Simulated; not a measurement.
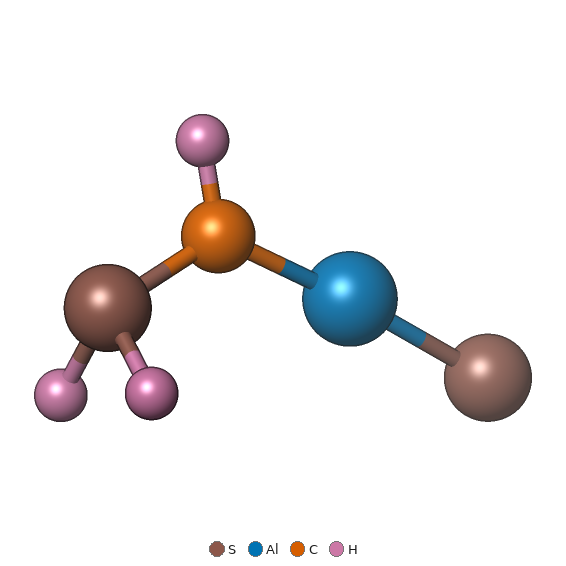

Computed geometry: PBE0-D4/def2-TZVP optimisation. No frequency run is at hand to confirm it as a minimum. Method: RHF-CCSD(T), frozen core/def2-TZVPP.

What does the calculation give?

The species is CH3AlS2.
- T1 diagnostic: 0.016

The CCSD(T)/def2-TZVPP run behind this (7 atoms in its input) took 40 s of wall time on 2 threads of AMD EPYC 7B13. The host was shared, and the program was a development build.
